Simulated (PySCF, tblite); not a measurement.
# C6H3F3O3S: excited states

Aim: compute the excited states of C6H3F3O3S (`C=Cc1c(S(=O)(=O)C(F)(F)F)c1=O`).

Computed with tblite 0.8.0 and PySCF 2.14.0 and routines of our own; the level stands in each step. Atoms count from 0.

### 1 The system as given

16 atoms, charge 0, multiplicity 1; geometry from: force field or distance geometry start.

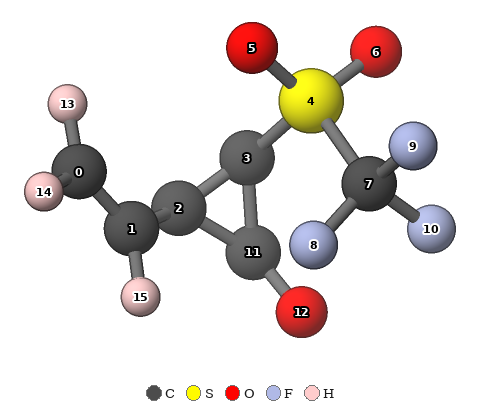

The starting geometry (carbon dark grey, sulfur yellow, oxygen red, fluorine light blue, hydrogen pink).

### 2 Relaxing the molecule with GFN2-xTB

What the job is given:

```
{"job": {"kind": "relax", "xc": "GFN2-xTB", "basis": "xTB"}, "charge": 0, "multiplicity": 1}
C     -1.617900     1.761000    -0.994100
C     -1.626400     0.840200    -0.039800
C     -1.417400    -0.555400    -0.270200
C     -0.391000    -1.297100    -0.606000
S      1.201800    -0.771000    -0.781100
O      1.193500     0.388400    -1.677500
O      1.977700    -1.928100    -1.216300
C      1.762900    -0.262500     0.879300
F      0.914700     0.607100     1.483500
F      2.966100     0.359000     0.833500
F      1.915700    -1.326300     1.716000
C     -1.081200    -1.634000     0.639600
O     -0.750500    -1.649000     1.799900
H     -1.454400     1.521500    -2.042500
H     -1.794800     2.819000    -0.749800
H     -1.806400     1.136200     1.014100
```

Started as:

```console
OMP_NUM_THREADS=1 python excited_run.py task.json out
```

The driver reads the jobs from task.json and runs them one after another.

Log:

```text
step      E/eV     max force
  0   -1191.24580    5.275
  1   -1191.83471    2.505
  2   -1192.05267    2.633
  3   -1192.22723    2.444
  4   -1192.36981    2.037
  5   -1192.45529    1.010
  6   -1192.52115    1.087
  7   -1192.61627    1.091
  8   -1192.70099    0.958
  9   -1192.77017    0.829
 10   -1192.81576    0.845
 11   -1192.84685    0.507
 12   -1192.86681    0.341
 13   -1192.88731    0.465
 14   -1192.90832    0.626
 15   -1192.94494    0.726
 16   -1192.98030    0.542
 17   -1193.01314    0.383
 18   -1193.04060    0.367
 19   -1193.07223    0.519
 20   -1193.10017    0.454
 21   -1193.10874    1.272
 22   -1193.13035    0.297
 23   -1193.14222    0.442
 24   -1193.16125    0.611
 25   -1193.17289    0.454
 26   -1193.18458    0.228
 27   -1193.19308    0.254
 28   -1193.20212    0.283
 29   -1193.21260    0.284
 30   -1193.22228    0.317
 31   -1193.23179    0.388
 32   -1193.23946    0.246
 33   -1193.25026    0.252
 34   -1193.25621    0.243
 35   -1193.26094    0.161
 36   -1193.26376    0.193
 37   -1193.26673    0.193
 38   -1193.27101    0.270
 39   -1193.27676    0.177
 40   -1193.28264    0.171
 41   -1193.28777    0.223
 42   -1193.29307    0.295
 43   -1193.29892    0.288
 44   -1193.30463    0.197
 45   -1193.30837    0.168
 46   -1193.31084    0.157
 47   -1193.31263    0.138
 48   -1193.31453    0.098
 49   -1193.31610    0.106
 50   -1193.31814    0.128
 51   -1193.32075    0.133
 52   -1193.32381    0.122
 53   -1193.32630    0.114
 54   -1193.32795    0.099
 55   -1193.32916    0.129
 56   -1193.33030    0.105
 57   -1193.33165    0.100
 58   -1193.33316    0.076
 59   -1193.33465    0.091
 60   -1193.33650    0.111
 61   -1193.33829    0.133
 62   -1193.34002    0.205
 63   -1193.34172    0.227
 64   -1193.34342    0.194
 65   -1193.34486    0.124
 66   -1193.34634    0.115
 67   -1193.34784    0.079
 68   -1193.34911    0.087
 69   -1193.35006    0.099
 70   -1193.35106    0.083
 71   -1193.35218    0.102
 72   -1193.35337    0.090
 73   -1193.35425    0.085
 74   -1193.35488    0.140
 75   -1193.35556    0.071
 76   -1193.35620    0.054
 77   -1193.35654    0.056
 78   -1193.35691    0.053
 79   -1193.35733    0.060
 80   -1193.35782    0.051
 81   -1193.35827    0.064
 82   -1193.35864    0.049
 83   -1193.35896    0.042
 84   -1193.35924    0.044
 85   -1193.35942    0.025
 86   -1193.35951    0.022
 87   -1193.35956    0.022
 88   -1193.35962    0.024
 89   -1193.35972    0.026
 90   -1193.35985    0.031
 91   -1193.35997    0.031
 92   -1193.36005    0.024
 93   -1193.36011    0.017
 94   -1193.36018    0.015
 95   -1193.36023    0.015
 96   -1193.36027    0.017
 97   -1193.36030    0.015
 98   -1193.36034    0.016
 99   -1193.36038    0.015
100   -1193.36041    0.014
101   -1193.36044    0.012
102   -1193.36047    0.015
103   -1193.36051    0.014
104   -1193.36055    0.012
105   -1193.36058    0.010
106   -1193.36059    0.008
```

Along the way: (not every step is listed)

```csv
step,energy from step 0 (eV),largest force (eV/Å)
0,0.0000,5.2748
1,-0.5889,2.5050
2,-0.8069,2.6334
3,-0.9814,2.4440
4,-1.1240,2.0369
5,-1.2095,1.0098
6,-1.2754,1.0872
7,-1.3705,1.0909
8,-1.4552,0.9579
17,-1.7673,0.3832
26,-1.9388,0.2281
35,-2.0151,0.1608
44,-2.0588,0.1972
53,-2.0805,0.1138
62,-2.0942,0.2053
71,-2.1064,0.1022
80,-2.1120,0.0505
89,-2.1139,0.0260
98,-2.1145,0.0159
101,-2.1146,0.0118
102,-2.1147,0.0150
103,-2.1147,0.0145
104,-2.1148,0.0124
105,-2.1148,0.0102
106,-2.1148,0.0078
```

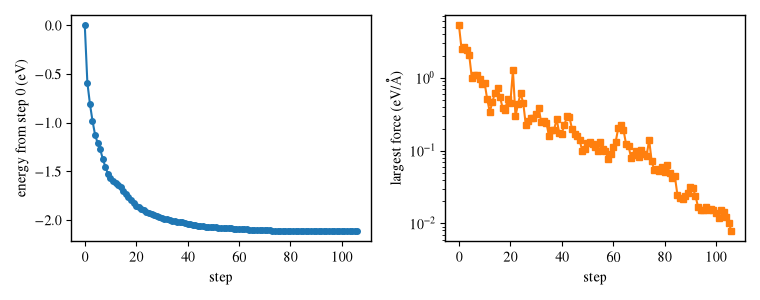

Energy and largest force along the relaxation.

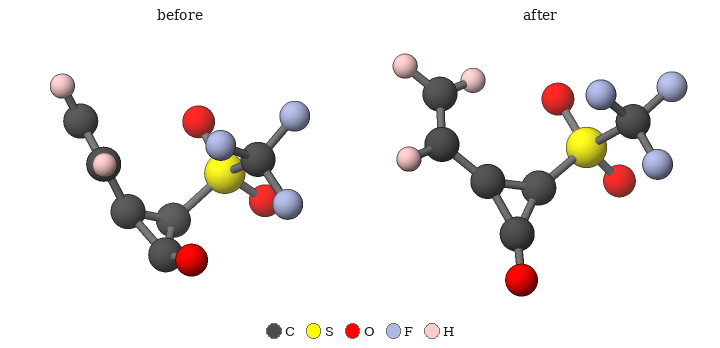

Before and after, at one scale.

Distances of close pairs at the start and the end, largest changes first:

```
  bond  before (Å)  after (Å)  change (Å)
 C3–S4       1.687      1.771      +0.084
 S4–C7       1.825      1.893      +0.068
 C2–C3       1.310      1.365      +0.055
 S4–O6       1.460      1.421      -0.038
 S4–O5       1.466      1.430      -0.036
C7–F10       1.362      1.327      -0.035
 C7–F9       1.355      1.321      -0.034
C3–C11       1.463      1.435      -0.028
```

The next job starts from the end point, and lists it.

### 3 Vibrational analysis with GFN2-xTB

What the job is given:

```
{"job": {"kind": "ir", "xc": "GFN2-xTB", "basis": "xTB"}, "charge": 0, "multiplicity": 1}
C     -1.592877     1.831382    -0.861422
C     -2.111654     0.908144    -0.046335
C     -1.421612    -0.304128     0.226985
C     -0.271949    -1.011175     0.021561
S      1.295289    -0.787425    -0.772131
O      1.207891     0.325411    -1.665328
O      1.855581    -2.015560    -1.216659
C      2.297675    -0.187377     0.717256
F      1.690960     0.893005     1.212807
F      3.532901     0.130520     0.374244
F      2.325971    -1.117084     1.663629
C     -1.294254    -1.613227     0.829493
O     -1.694835    -2.509771     1.487437
H     -0.636904     1.679615    -1.338635
H     -2.115935     2.748316    -1.075017
H     -3.073847     1.038295     0.430705
```

Log:

```text
mode    cm-1     km/mol
  1       7.6      2.15
  2      27.1      0.23
  3      47.2      0.89
  4      90.4      0.26
  5     104.0      5.58
  6     126.7      4.01
  7     139.4      9.27
  8     155.2      1.54
  9     231.9      0.05
 10     257.5      2.91
 11     283.6      1.76
 12     306.2      7.44
 13     350.1     19.92
 14     393.2     17.18
 15     413.0     45.84
 16     466.1      9.14
 17     472.7      2.54
 18     486.9    127.07
 19     545.6    122.12
 20     552.0     67.39
 21     572.8    202.01
 22     666.7     20.99
 23     677.1      7.07
 24     774.3      0.28
 25     917.6      2.61
 26    1006.9     19.79
 27    1009.0     37.37
 28    1042.2     11.31
 29    1059.9    221.61
 30    1106.7    155.29
 31    1127.3     47.19
 32    1146.7     94.86
 33    1166.5    357.56
 34    1276.0      0.01
 35    1300.2    457.19
 36    1373.7      9.85
 37    1608.7     67.02
 38    1663.2    282.07
 39    2088.8   1051.21
 40    3068.5      6.52
 41    3095.5      0.47
 42    3137.2      2.08
```

Which atoms move in the most intense modes:

```csv
cm⁻¹,km/mol,atoms
487,127.1,"S4 32 %, O5 16 %, O6 15 %, C11 14 %"
573,202.0,"S4 46 %, C11 15 %"
1060,221.6,"C7 51 %, F8 16 %"
1107,155.3,"C7 62 %, F8 12 %"
1166,357.6,"O5 22 %, S4 16 %, O6 15 %, C7 14 %"
1300,457.2,"S4 43 %, O6 34 %, O5 21 %"
1663,282.1,"C2 54 %, C3 29 %"
2089,1051.2,"C11 66 %, O12 22 %"
```

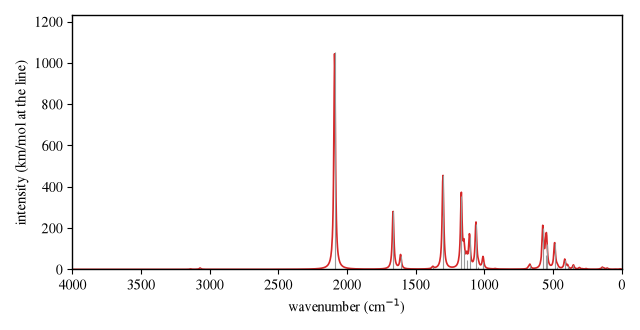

The infrared spectrum from these modes, unscaled. Lines are broadened to a width of 14 cm⁻¹ (Lorentzian).

### 4 Excited states: TDA PBE0/def2-SVP

Settings changed since step 3:

```diff
@@ -1,2 +1,2 @@
-{"job": {"kind": "ir", "xc": "GFN2-xTB", "basis": "xTB"}, "charge": 0, "multiplicity": 1}
+{"job": {"kind": "states", "xc": "PBE0", "basis": "def2-SVP", "tda": true, "soc": true, "nstates": 8, "ntriplets": 5, "nquad": 4}, "charge": 0, "multiplicity": 1}
 C     -1.592877     1.831382    -0.861422
```

Level: TDA PBE0/def2-SVP excited states, vertical, gas phase, spin-orbit mean-field couplings.

Log:

```text
coarse grid: 16520 points
cycle   1  E = -1151.3134272256  dE =  3.443e+00  |g| = 1.676e+00  |ddm| = 5.268e+00
cycle   2  E = -1147.4874759763  dE =  3.826e+00  |g| = 4.414e+00  |ddm| = 6.193e+00
cycle   3  E = -1151.7240414351  dE = -4.237e+00  |g| = 7.741e-01  |ddm| = 5.348e+00
cycle   4  E = -1151.8517943860  dE = -1.278e-01  |g| = 2.444e-01  |ddm| = 1.294e+00
cycle   5  E = -1151.8616406340  dE = -9.846e-03  |g| = 9.664e-02  |ddm| = 3.342e-01
cycle   6  E = -1151.8634281337  dE = -1.787e-03  |g| = 2.981e-02  |ddm| = 1.244e-01
cycle   7  E = -1151.8635869859  dE = -1.589e-04  |g| = 1.154e-02  |ddm| = 3.736e-02
cycle   8  E = -1151.8636112467  dE = -2.426e-05  |g| = 4.363e-03  |ddm| = 1.637e-02
cycle   9  E = -1151.8636152977  dE = -4.051e-06  |g| = 1.046e-03  |ddm| = 6.325e-03
final grid: 163552 points
cycle  10  E = -1152.0200344239  dE = -2.029e-05  |g| = 1.359e-02  |ddm| = 3.923e-02
cycle  11  E = -1152.0199445869  dE =  8.984e-05  |g| = 2.527e-02  |ddm| = 4.278e-02
cycle  12  E = -1152.0200705708  dE = -1.260e-04  |g| = 3.272e-03  |ddm| = 3.123e-02
cycle  13  E = -1152.0200730120  dE = -2.441e-06  |g| = 5.120e-04  |ddm| = 4.488e-03
cycle  14  E = -1152.0200730691  dE = -5.715e-08  |g| = 1.727e-04  |ddm| = 7.360e-04
cycle  15  E = -1152.0200730756  dE = -6.502e-09  |g| = 5.916e-05  |ddm| = 2.278e-04
cycle  16  E = -1152.0200730764  dE = -7.340e-10  |g| = 1.976e-05  |ddm| = 8.255e-05
converged SCF energy = -1152.0200730764

Singlet excitations
state   eV       nm        f     d(h-e)  d(exc)  Lambda  PR(NTO)  |dmu|/D   mu/D   main configurations
  1   3.0589   405.3   0.00048   1.831   3.342   0.414   1.004    4.240    3.020   H->L 0.99
  2   5.0565   245.2   0.02681   1.642   3.445   0.430   1.125    4.623    2.787   H-2->L 0.71, H-1->L 0.11, H-3->L 0.08
  3   5.0993   243.1   0.16711   0.851   3.224   0.633   1.828    1.942    3.708   H-1->L 0.56, H->L+1 0.29
  4   5.1863   239.1   0.07450   0.929   3.158   0.515   1.856    2.339    2.681   H->L+1 0.59, H-2->L 0.17, H-1->L 0.16
  5   5.4163   228.9   0.03424   1.970   3.608   0.362   1.025                     H-3->L 0.84
  6   5.9087   209.8   0.00315   2.259   3.537   0.406   1.021                     H-4->L 0.89
  7   6.3428   195.5   0.01040   1.318   3.455   0.408   1.076                     H-6->L 0.76, H-5->L 0.16
  8   6.3438   195.4   0.03781   0.260   3.463   0.604   1.331                     H-5->L 0.60, H-6->L 0.19, H-1->L+1 0.14

Triplet excitations (Tamm-Dancoff)
state   eV     d(h-e)  d(exc)  Lambda  PR(NTO)   main configurations
  1   2.7271   1.672   3.218   0.420   1.010   H->L 0.96
  2   2.9737   0.381   2.730   0.744   1.057   H-1->L 0.92
  3   4.6762   0.658   2.536   0.641   1.658   H-5->L 0.55, H-1->L+1 0.21
  4   4.7569   0.894   2.901   0.484   1.080   H->L+1 0.85
  5   4.8118   1.720   3.388   0.397   1.073   H-2->L 0.87
S1 - T1 = 0.3318 eV

Spin-orbit couplings |<S|Hso|T>| (cm-1)
             T1       T2       T3       T4       T5
S0        2.918    0.791    5.634   31.524   11.500
S1        2.079   14.940   20.016    3.562    9.084
S2       16.081    4.483    7.074    1.111    6.622
S3       16.123    4.647    7.084    4.424   10.903
S4        7.076    4.492    3.934    2.587    6.826
S5       17.097    4.486    8.125    3.262   26.484
S6       15.205    4.407    4.768    3.478   19.118
S7       19.831    4.902    5.138    5.391   25.904
S8       10.981    0.372    3.198    6.391   18.559
T1 sublevels (cm-1): 0.000 0.006 0.095   radiative rates (1/s): 0.443 3.26 157
```

Run time: 62 s. Hardware: 1 thread of Arm Neoverse V1, shared host; peak memory 0.94 GiB.

From this job:

```
  quantity    value
S1 less T1  0.33 eV
```

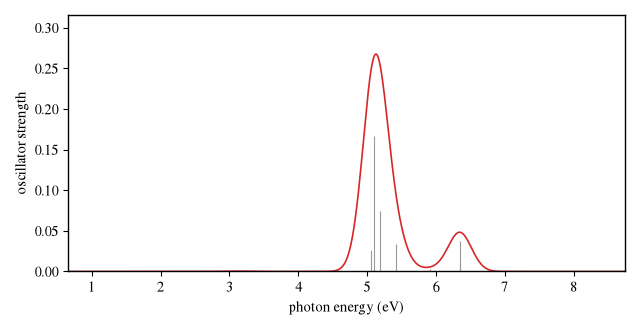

Absorption lines of the singlets. Lines are broadened to a width of 0.40 eV (Gaussian).

The fields below are evaluated on a grid from the run's orbitals.

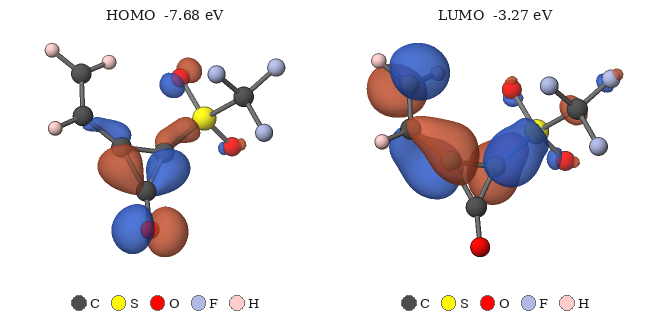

Frontier orbitals at PBE0/def2-SVP; each surface holds 70 % of the orbital's density, blue and red mark the sign.

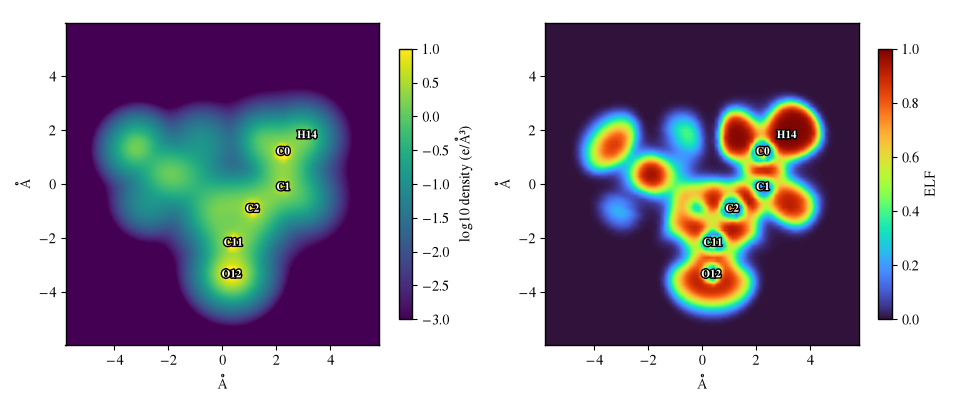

Density (left) and ELF (right) in a plane through or near 6 of the atoms.

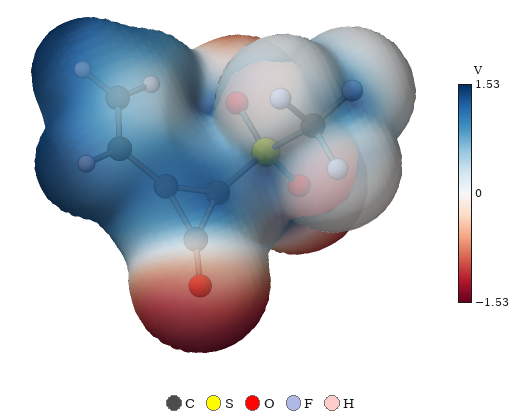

The potential that a unit positive charge feels on the 0.002 e/bohr³ surface, from -1.41 V near O12 to 1.53 V near H14.

### 5 What came out

| quantity | value |
| --- | --- |
| strongest single infrared mode (GFN2-xTB) | 2089 cm⁻¹, 1051 km/mol |
| zero-point energy (GFN2-xTB) | 52.0 kcal/mol |
| S1 less T1 (step 4, TDA PBE0/def2-SVP) | 0.33 eV |
| surface potential, least and greatest | -1.41 V and 1.53 V |

**Reading.** All 42 modes are real, so the xTB geometry is a minimum. The strongest single mode, at 2089 cm⁻¹, moves mainly C11. Unscaled tight-binding wavenumbers are off by several per cent, some by more. Its intensities can rank the bands wrongly. In step 4, the number of triplets below S1 is 2, and the largest singlet-triplet spin-orbit coupling is S0–T4, 31.52 cm⁻¹. By nearest atom (PBE0/def2-SVP), the HOMO sits on O12 50 %; C2, C3 about 13 % each and the LUMO on C0, C2, C3 about 23 % each; C1 7 %.
